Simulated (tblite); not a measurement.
C9H12Si: geometry relaxation

- system: C9H12Si
- method: GFN2-xTB geometry optimisation, gas phase (tblite 0.8.0)

It belongs to a series of runs on one base structure; here: H on C replaced by Ph.

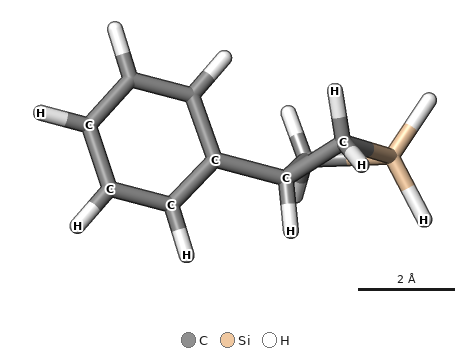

The input geometry (stick view, seen at a tilt). Bond lengths as drawn: C–C 1.38 to 1.60 Å, C–H 1.07 to 1.11 Å, C–Si 1.89 Å and H–Si 1.48 to 1.49 Å.

Key numbers

| quantity | value |
| --- | --- |
| outcome | converged |
| total energy | −736.8832 eV |
| hardware | 1 CPU thread, shared host |
| wall time | 1.4 s |
| peak memory | 0.18 GiB |

The input
```
{"job": {"kind": "relax", "xc": "GFN2-xTB", "basis": "xTB"}, "charge": 0, "multiplicity": 1}
C      3.380700    -0.215900     0.150000
C      2.471200    -1.254000     0.331900
C      1.109600    -1.029800     0.252200
C      0.572500     0.257100    -0.044400
C     -1.002400     0.523100    -0.136500
C     -1.887700     0.114100     1.097800
Si    -3.336100    -0.126600    -0.085100
C     -1.803700    -0.357100    -1.166100
C      1.518500     1.279400    -0.221400
C      2.886700     1.059000    -0.127400
H      4.438600    -0.391600     0.220500
H      2.839300    -2.260300     0.564700
H      0.415000    -1.860200     0.412400
H     -1.143200     1.596500    -0.376400
H     -2.016500     0.908300     1.851600
H     -1.589100    -0.812300     1.610200
H     -4.089500     1.120900    -0.364000
H     -4.139400    -1.363400     0.150800
H     -1.496300    -1.404700    -1.228000
H     -1.879200     0.055900    -2.172000
H      1.157600     2.294700    -0.440600
H      3.582900     1.886300    -0.281000
```

The first line tells a small driver script what to run in tblite; the rest is the geometry in Å.

Launched with:
```bash
OMP_NUM_THREADS=1 python <driver script> task.json out
```

What the program printed
```
step      E/eV     max force
  0    -736.38355    2.101
  1    -736.51543    0.867
  2    -736.59584    0.782
  3    -736.64322    0.600
  4    -736.67995    0.397
  5    -736.70056    0.517
  6    -736.73205    0.490
  7    -736.76085    0.473
  8    -736.78318    0.314
  9    -736.79282    0.191
 10    -736.79752    0.144
 11    -736.80092    0.158
 12    -736.80362    0.091
 13    -736.80544    0.100
 14    -736.80694    0.103
 15    -736.80851    0.088
 16    -736.81004    0.081
 17    -736.81117    0.078
 18    -736.81199    0.086
 19    -736.81287    0.082
 20    -736.81409    0.095
 21    -736.81568    0.109
 22    -736.81724    0.098
 23    -736.81835    0.088
 24    -736.81918    0.094
 25    -736.82018    0.101
 26    -736.82168    0.113
 27    -736.82372    0.126
 28    -736.82610    0.134
 29    -736.82870    0.133
 30    -736.83166    0.157
 31    -736.83516    0.143
 32    -736.83897    0.124
 33    -736.84227    0.110
 34    -736.84479    0.094
 35    -736.84698    0.105
 36    -736.84919    0.103
 37    -736.85134    0.091
 38    -736.85337    0.102
 39    -736.85524    0.102
 40    -736.85694    0.089
 41    -736.85841    0.083
 42    -736.86002    0.118
 43    -736.86183    0.113
 44    -736.86455    0.095
 45    -736.86552    0.081
 46    -736.86633    0.068
 47    -736.86686    0.066
 48    -736.86770    0.085
 49    -736.86895    0.100
 50    -736.87037    0.088
 51    -736.87144    0.070
 52    -736.87214    0.084
 53    -736.87274    0.077
 54    -736.87316    0.069
 55    -736.87358    0.050
 56    -736.87388    0.055
 57    -736.87441    0.065
 58    -736.87491    0.068
 59    -736.87542    0.052
 60    -736.87597    0.057
 61    -736.87665    0.079
 62    -736.87766    0.125
 63    -736.87856    0.107
 64    -736.87931    0.055
 65    -736.87984    0.053
 66    -736.88033    0.045
 67    -736.88070    0.046
 68    -736.88091    0.046
 69    -736.88110    0.032
 70    -736.88124    0.033
 71    -736.88138    0.021
 72    -736.88149    0.027
 73    -736.88156    0.028
 74    -736.88171    0.031
 75    -736.88193    0.034
 76    -736.88221    0.049
 77    -736.88250    0.046
 78    -736.88278    0.026
 79    -736.88298    0.027
 80    -736.88310    0.018
 81    -736.88313    0.028
 82    -736.88320    0.013
 83    -736.88322    0.008
```

Trajectory as extended XYZ (Å, eV, eV/Å), 10 of the 84 frames kept, from step=0 to step=83
```
22
Properties=species:S:1:pos:R:3:forces:R:3 step=0 energy=-736.38355
C     3.3807   -0.2159    0.1500   -0.7360   0.3310  -0.1160
C     2.4712   -1.2540    0.3319    0.1870  -0.1240   0.1320
C     1.1096   -1.0298    0.2522   -1.0600   0.7780  -0.2630
C     0.5725    0.2571   -0.0444   -0.6100  -0.5260   0.2650
C    -1.0024    0.5231   -0.1365    1.7210  -1.1970   0.1390
C    -1.8877    0.1141    1.0978    0.3420   0.9120   0.3310
Si   -3.3361   -0.1266   -0.0851   -0.9390  -0.6640   0.1050
C    -1.8037   -0.3571   -1.1661    0.1390   0.6830  -0.2250
C     1.5185    1.2794   -0.2214   -0.7950   0.1750  -0.0700
C     2.8867    1.0590   -0.1274    0.1230  -0.2930   0.0090
H     4.4386   -0.3916    0.2205    0.1280  -0.0220   0.0080
H     2.8393   -2.2603    0.5647   -0.1830   0.4310  -0.1250
H     0.4150   -1.8602    0.4124    0.2810   0.2980  -0.0680
H    -1.1432    1.5965   -0.3764    0.0820  -0.6240   0.1910
H    -2.0165    0.9083    1.8516    0.3890  -0.3420  -0.1590
H    -1.5891   -0.8123    1.6102    0.1810   0.4800  -0.3270
H    -4.0895    1.1209   -0.3640    0.1040  -0.4110   0.0790
H    -4.1394   -1.3634    0.1508    0.0800   0.5370  -0.1190
H    -1.4963   -1.4047   -1.2280    0.2510   0.3940   0.0680
H    -1.8792    0.0559   -2.1720    0.4050  -0.0990  -0.0170
H     1.1576    2.2947   -0.4406    0.1890  -0.4640   0.0920
H     3.5829    1.8863   -0.2810   -0.2780  -0.2560   0.0690
22
Properties=species:S:1:pos:R:3:forces:R:3 step=9 energy=-736.79282
C     3.2989   -0.2067    0.1462   -0.0270  -0.0450   0.0090
C     2.4134   -1.2503    0.3389   -0.1090  -0.0810   0.0150
C     1.0475   -1.0414    0.2567   -0.0510   0.0240  -0.0460
C     0.5321    0.2189   -0.0269    0.0150   0.0390   0.0190
C    -0.9437    0.4796   -0.1285    0.0750   0.0770  -0.0170
C    -1.8294    0.1591    1.1045    0.1260   0.0010  -0.1440
Si   -3.3039   -0.1714   -0.0709    0.0060   0.0220   0.0020
C    -1.7520   -0.3234   -1.1810    0.0840   0.0530   0.1090
C     1.4371    1.2640   -0.2174    0.0180  -0.0280  -0.0060
C     2.8016    1.0523   -0.1330    0.0000   0.0130   0.0160
H     4.3639   -0.3742    0.2127   -0.0060   0.0010  -0.0020
H     2.7846   -2.2396    0.5549    0.0390  -0.0810   0.0240
H     0.3746   -1.8751    0.4068    0.0000   0.0210   0.0090
H    -1.0498    1.5454   -0.3550   -0.1350  -0.0110  -0.0140
H    -1.8511    0.9540    1.8490   -0.0520  -0.1000  -0.0310
H    -1.4954   -0.7593    1.5885    0.0430   0.1030   0.0490
H    -4.1082    1.0187   -0.3456   -0.0010   0.0430  -0.0120
H    -4.1900   -1.3159    0.1391    0.0980  -0.0330   0.0110
H    -1.4034   -1.3556   -1.2341    0.0600   0.0820  -0.0570
H    -1.7164    0.0995   -2.1842   -0.0510  -0.0540   0.0660
H     1.0931    2.2675   -0.4396   -0.1330  -0.1210   0.0230
H     3.4859    1.8733   -0.2819    0.0020   0.0750  -0.0230
22
Properties=species:S:1:pos:R:3:forces:R:3 step=18 energy=-736.81199
C     3.2834   -0.2140    0.1478   -0.0190  -0.0270   0.0000
C     2.3970   -1.2609    0.3398   -0.0270  -0.0040   0.0060
C     1.0319   -1.0484    0.2542   -0.0230   0.0160  -0.0080
C     0.5282    0.2163   -0.0276   -0.0060   0.0370   0.0100
C    -0.9388    0.4950   -0.1324   -0.0240   0.0240  -0.0070
C    -1.8122    0.1656    1.1017    0.0110   0.0060  -0.0290
Si   -3.2858   -0.1726   -0.0694    0.0290  -0.0280   0.0100
C    -1.7368   -0.3149   -1.1812    0.0090   0.0100   0.0180
C     1.4300    1.2579   -0.2162    0.0130   0.0080  -0.0140
C     2.7943    1.0505   -0.1316    0.0130  -0.0150   0.0050
H     4.3487   -0.3853    0.2151   -0.0300   0.0080  -0.0010
H     2.7735   -2.2504    0.5586   -0.0120   0.0010   0.0000
H     0.3514   -1.8745    0.4072    0.0090  -0.0140   0.0010
H    -1.0710    1.5563   -0.3614    0.0410   0.0210   0.0050
H    -1.8584    0.9575    1.8468    0.0020  -0.0160  -0.0340
H    -1.4508   -0.7355    1.5963   -0.0210   0.0360   0.0140
H    -4.0964    1.0162   -0.3460    0.0210  -0.0170   0.0040
H    -4.1403   -1.3331    0.1454   -0.0040  -0.0840   0.0190
H    -1.3565   -1.3340   -1.2447   -0.0220   0.0220  -0.0370
H    -1.7242    0.1081   -2.1839   -0.0020  -0.0050   0.0400
H     1.0460    2.2446   -0.4354    0.0510   0.0320  -0.0030
H     3.4764    1.8752   -0.2839   -0.0100  -0.0110   0.0040
22
Properties=species:S:1:pos:R:3:forces:R:3 step=28 energy=-736.82610
C     3.2592   -0.2367    0.1539    0.0380  -0.0620  -0.0110
C     2.3598   -1.2746    0.3410   -0.0440   0.0330   0.0190
C     1.0004   -1.0370    0.2497   -0.0390   0.0600  -0.0250
C     0.5238    0.2379   -0.0350   -0.0540   0.0760   0.0400
C    -0.9392    0.5277   -0.1402   -0.0920   0.0070  -0.0060
C    -1.8027    0.1905    1.0997   -0.0020  -0.0200   0.0020
Si   -3.2628   -0.2454   -0.0536    0.0770   0.0530   0.0040
C    -1.7284   -0.2904   -1.1902   -0.0040  -0.0270  -0.0050
C     1.4383    1.2689   -0.2153    0.0270  -0.0060  -0.0610
C     2.7977    1.0377   -0.1289    0.0280  -0.0690   0.0350
H     4.3199   -0.4237    0.2238    0.0450  -0.0130   0.0070
H     2.7092   -2.2744    0.5642    0.0450   0.0760  -0.0200
H     0.3001   -1.8476    0.3992    0.0330  -0.0040  -0.0060
H    -1.0723    1.5893   -0.3671    0.0420  -0.0020   0.0020
H    -1.8884    1.0022    1.8203    0.0040  -0.0360  -0.0400
H    -1.4054   -0.6767    1.6247    0.0170   0.0260   0.0210
H    -4.0788    0.9368   -0.3299   -0.1260  -0.0460   0.0070
H    -4.0465   -1.4562    0.1781    0.0150   0.0250  -0.0070
H    -1.3098   -1.2901   -1.2948    0.0160   0.0150  -0.0370
H    -1.7589    0.1617   -2.1803    0.0030  -0.0220   0.0490
H     1.0835    2.2651   -0.4398   -0.0340   0.0050   0.0120
H     3.4909    1.8545   -0.2803    0.0040  -0.0710   0.0220
22
Properties=species:S:1:pos:R:3:forces:R:3 step=37 energy=-736.85134
C     3.2338   -0.2960    0.1679    0.0040  -0.0590  -0.0200
C     2.2867   -1.2894    0.3451   -0.0270  -0.0280   0.0250
C     0.9429   -0.9899    0.2414   -0.0310  -0.0110  -0.0560
C     0.5171    0.3010   -0.0491   -0.0040   0.0400   0.0490
C    -0.9435    0.6006   -0.1563   -0.0540  -0.0110  -0.0080
C    -1.7859    0.2431    1.0955   -0.0250   0.0400   0.0000
Si   -3.2094   -0.3683   -0.0257    0.0660   0.0250   0.0180
C    -1.7130   -0.2394   -1.2080   -0.0310   0.0260  -0.0370
C     1.4763    1.2911   -0.2225    0.0570  -0.0050  -0.0410
C     2.8242    0.9933   -0.1217    0.0590  -0.0270   0.0640
H     4.2839   -0.5356    0.2504    0.0130   0.0440  -0.0070
H     2.5917   -2.3013    0.5678    0.0380  -0.0160   0.0080
H     0.2066   -1.7683    0.3754    0.0060  -0.0650   0.0280
H    -1.0878    1.6610   -0.3827    0.0730  -0.0260   0.0050
H    -1.9620    1.0901    1.7548   -0.0050   0.0100   0.0100
H    -1.3082   -0.5325    1.6943   -0.0390   0.0150  -0.0680
H    -4.2177    0.6655   -0.2765   -0.0170  -0.0430   0.0090
H    -3.8353   -1.6629    0.2330    0.0400  -0.0150  -0.0020
H    -1.2106   -1.1830   -1.4203   -0.0340   0.0360   0.0700
H    -1.8405    0.2703   -2.1600   -0.0060   0.0200  -0.0260
H     1.1730    2.3043   -0.4469   -0.0440  -0.0050   0.0020
H     3.5671    1.7659   -0.2567   -0.0390   0.0560  -0.0240
22
Properties=species:S:1:pos:R:3:forces:R:3 step=46 energy=-736.86633
C     3.2158   -0.3423    0.1775   -0.0220  -0.0070  -0.0160
C     2.2410   -1.3117    0.3460   -0.0040  -0.0070   0.0300
C     0.9030   -0.9828    0.2332    0.0040  -0.0030  -0.0020
C     0.5087    0.3203   -0.0548    0.0180   0.0070   0.0220
C    -0.9437    0.6686   -0.1717   -0.0050  -0.0410   0.0070
C    -1.7868    0.3130    1.0803   -0.0160  -0.0100   0.0180
Si   -3.1668   -0.4384   -0.0083    0.0200   0.0110   0.0080
C    -1.7165   -0.1684   -1.2230   -0.0140  -0.0260  -0.0200
C     1.4962    1.2829   -0.2230    0.0140   0.0120  -0.0140
C     2.8369    0.9571   -0.1095    0.0060  -0.0010  -0.0040
H     4.2618   -0.6003    0.2673   -0.0330   0.0130  -0.0030
H     2.5250   -2.3291    0.5738    0.0050  -0.0100  -0.0070
H     0.1530   -1.7491    0.3723    0.0140  -0.0140  -0.0050
H    -1.0438    1.7334   -0.3991   -0.0010  -0.0410   0.0180
H    -2.0175    1.1647    1.7166    0.0090   0.0130  -0.0270
H    -1.2702   -0.4195    1.6989   -0.0290   0.0210   0.0290
H    -4.3253    0.4293   -0.2274    0.0110   0.0100  -0.0010
H    -3.6109   -1.8072    0.2682    0.0600   0.0320  -0.0080
H    -1.1723   -1.0794   -1.4662   -0.0270  -0.0050  -0.0420
H    -1.9005    0.3555   -2.1583    0.0080   0.0220   0.0130
H     1.2135    2.3020   -0.4472   -0.0120   0.0140  -0.0020
H     3.5891    1.7207   -0.2466   -0.0060   0.0100   0.0040
22
Properties=species:S:1:pos:R:3:forces:R:3 step=55 energy=-736.87358
C     3.1947   -0.3739    0.1843   -0.0100   0.0030  -0.0080
C     2.2068   -1.3307    0.3511    0.0050   0.0040   0.0110
C     0.8746   -0.9817    0.2340    0.0140  -0.0060  -0.0150
C     0.5039    0.3279   -0.0549    0.0090  -0.0110   0.0020
C    -0.9414    0.6948   -0.1772   -0.0010   0.0010  -0.0030
C    -1.7901    0.3590    1.0765   -0.0110  -0.0050   0.0110
Si   -3.1262   -0.4849    0.0030    0.0410  -0.0250   0.0150
C    -1.7200   -0.1253   -1.2384   -0.0130  -0.0130  -0.0120
C     1.5032    1.2786   -0.2234    0.0070  -0.0090   0.0130
C     2.8381    0.9320   -0.1040    0.0010  -0.0040  -0.0050
H     4.2365   -0.6462    0.2770   -0.0170   0.0060   0.0000
H     2.4749   -2.3535    0.5762    0.0130   0.0080  -0.0040
H     0.1113   -1.7366    0.3653    0.0120   0.0100   0.0040
H    -1.0219    1.7602   -0.4021   -0.0060   0.0180  -0.0080
H    -2.0606    1.2371    1.6590   -0.0140  -0.0080  -0.0130
H    -1.2633   -0.3193    1.7464   -0.0120   0.0270   0.0010
H    -4.3708    0.2601   -0.1898    0.0230  -0.0080   0.0020
H    -3.3835   -1.8977    0.2910   -0.0300   0.0180  -0.0050
H    -1.1650   -1.0092   -1.5497   -0.0010   0.0220  -0.0080
H    -1.9469    0.4415   -2.1388   -0.0110   0.0080   0.0130
H     1.2334    2.3021   -0.4486    0.0040  -0.0270   0.0040
H     3.6020    1.6850   -0.2377   -0.0040  -0.0090   0.0030
22
Properties=species:S:1:pos:R:3:forces:R:3 step=65 energy=-736.87984
C     3.1641   -0.4319    0.1932   -0.0190   0.0180   0.0120
C     2.1508   -1.3624    0.3571   -0.0040   0.0000  -0.0150
C     0.8270   -0.9804    0.2321    0.0040  -0.0090  -0.0230
C     0.4907    0.3389   -0.0593    0.0300  -0.0130   0.0100
C    -0.9422    0.7559   -0.1906    0.0400  -0.0040   0.0060
C    -1.7980    0.4377    1.0646    0.0010  -0.0180   0.0270
Si   -3.0227   -0.6038    0.0315   -0.0060   0.0370   0.0050
C    -1.7277   -0.0498   -1.2586    0.0030  -0.0290  -0.0230
C     1.5168    1.2620   -0.2221    0.0080  -0.0020   0.0260
C     2.8424    0.8825   -0.0966   -0.0100   0.0070   0.0140
H     4.1978   -0.7304    0.2964   -0.0230   0.0080  -0.0130
H     2.4017   -2.3904    0.5815   -0.0490   0.0210   0.0000
H     0.0435   -1.7161    0.3577    0.0130   0.0280   0.0070
H    -0.9808    1.8229   -0.4182    0.0060   0.0270   0.0080
H    -2.1892    1.3350    1.5425   -0.0020  -0.0390  -0.0330
H    -1.2327   -0.1030    1.8229   -0.0170   0.0090  -0.0280
H    -4.3715   -0.0523   -0.1205    0.0370  -0.0150   0.0000
H    -3.0751   -2.0371    0.3277    0.0040   0.0130  -0.0010
H    -1.1259   -0.8422   -1.7009   -0.0120   0.0020   0.0110
H    -2.0775    0.5759   -2.0781   -0.0160  -0.0190   0.0300
H     1.2715    2.2925   -0.4430    0.0240  -0.0180  -0.0080
H     3.6265    1.6161   -0.2201   -0.0120  -0.0020  -0.0130
22
Properties=species:S:1:pos:R:3:forces:R:3 step=74 energy=-736.88171
C     3.1527   -0.4470    0.1979   -0.0060  -0.0050   0.0020
C     2.1314   -1.3692    0.3563   -0.0040  -0.0080   0.0060
C     0.8116   -0.9778    0.2282    0.0020   0.0100   0.0110
C     0.4885    0.3444   -0.0599   -0.0010   0.0060   0.0060
C    -0.9398    0.7726   -0.1944   -0.0020   0.0040   0.0050
C    -1.7985    0.4550    1.0594    0.0030  -0.0010   0.0120
Si   -2.9869   -0.6380    0.0400   -0.0040   0.0190   0.0010
C    -1.7284   -0.0327   -1.2618    0.0080  -0.0010  -0.0100
C     1.5218    1.2600   -0.2164   -0.0010  -0.0010  -0.0160
C     2.8434    0.8703   -0.0896   -0.0020  -0.0060  -0.0120
H     4.1836   -0.7539    0.2982   -0.0040  -0.0060   0.0010
H     2.3655   -2.3996    0.5826    0.0050  -0.0090  -0.0020
H     0.0220   -1.7055    0.3563    0.0010   0.0160  -0.0100
H    -0.9656    1.8413   -0.4183   -0.0160   0.0080  -0.0090
H    -2.2310    1.3514    1.5005    0.0100  -0.0200   0.0040
H    -1.2257   -0.0423    1.8403   -0.0120   0.0060  -0.0100
H    -4.3550   -0.1355   -0.1039    0.0210  -0.0230   0.0030
H    -2.9802   -2.0713    0.3390    0.0010   0.0090   0.0000
H    -1.1177   -0.7955   -1.7415   -0.0090   0.0070   0.0050
H    -2.1229    0.6048   -2.0509    0.0070  -0.0140   0.0010
H     1.2882    2.2910   -0.4442    0.0010   0.0060   0.0070
H     3.6328    1.5969   -0.2188    0.0020   0.0020   0.0080
22
Properties=species:S:1:pos:R:3:forces:R:3 step=83 energy=-736.88322
C     3.1317   -0.4733    0.2028    0.0010  -0.0020  -0.0050
C     2.0963   -1.3800    0.3588   -0.0010   0.0000  -0.0050
C     0.7841   -0.9656    0.2278    0.0010   0.0000  -0.0050
C     0.4821    0.3613   -0.0617    0.0000   0.0000  -0.0020
C    -0.9415    0.8037   -0.2007   -0.0010  -0.0010  -0.0010
C    -1.7987    0.4827    1.0534   -0.0010   0.0000  -0.0030
Si   -2.9334   -0.6796    0.0505   -0.0020   0.0040   0.0010
C    -1.7281   -0.0052   -1.2672    0.0000  -0.0050   0.0020
C     1.5294    1.2608   -0.2164    0.0000   0.0000   0.0000
C     2.8442    0.8489   -0.0852    0.0010  -0.0010  -0.0060
H     4.1575   -0.7967    0.3029    0.0000  -0.0040   0.0060
H     2.3151   -2.4146    0.5820   -0.0070   0.0000   0.0030
H    -0.0192   -1.6789    0.3493    0.0040   0.0000   0.0040
H    -0.9606    1.8725   -0.4265   -0.0020   0.0010   0.0010
H    -2.2745    1.3711    1.4634   -0.0020   0.0010   0.0020
H    -1.2156    0.0335    1.8550   -0.0010  -0.0010  -0.0020
H    -4.3336   -0.2755   -0.0787    0.0010  -0.0030   0.0020
H    -2.8301   -2.1080    0.3552    0.0000   0.0010  -0.0010
H    -1.1055   -0.7319   -1.7849    0.0050  -0.0020   0.0000
H    -2.1694    0.6365   -2.0272    0.0040   0.0020   0.0030
H     1.3130    2.2958   -0.4432    0.0010   0.0020   0.0020
H     3.6465    1.5618   -0.2102   -0.0020   0.0050   0.0020
```

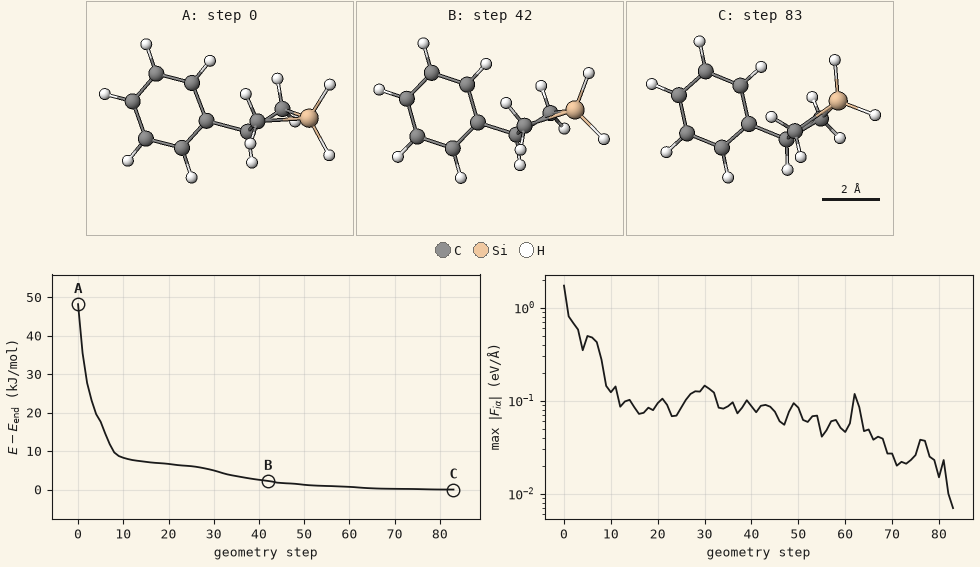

Frames of the relaxation (ball-and-stick view, seen at a tilt) above the curves, on which the letters mark them (steps are counted from 0).

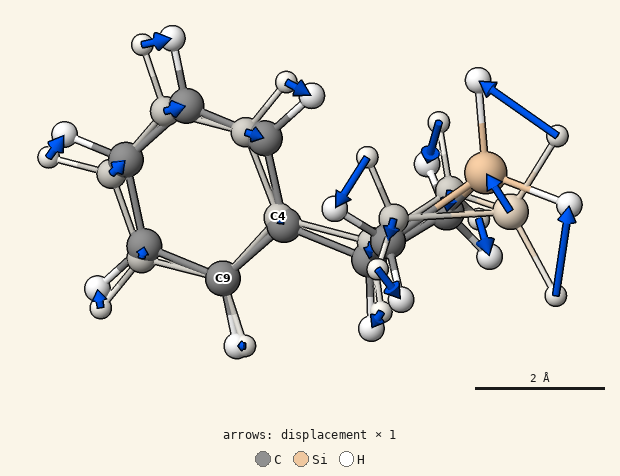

Start (faint) and end (solid) with the displacements as blue arrows, at true length (ball-and-stick view, seen at a tilt). The two geometries are laid on each other by the best rigid fit. H18 moves most after the best rigid fit: 1.54 Å. Largest moves by element: H 1.54 Å, Si 0.72 Å, C 0.38 Å. Distances before and after: C4–C5 1.600 → 1.497 Å, C3–C4 1.426 → 1.391 Å, Si7–H18 1.494 → 1.464 Å, C6–Si7 1.885 → 1.909 Å. Among the angles that change: H17–Si7–H18 116.9° → 110.8°, C6–C5–C8 94.7° → 99.6°, C4–C5–C6 117.7° → 112.9°. After 83 geometry steps the energy has fallen by 48.2 kJ/mol. The largest force component goes from 1.7 to 0.007 eV/Å. (Atoms are counted from 1 in the order of the input.)

Hardware: one thread of Arm Neoverse N1. The machine was shared with other jobs.
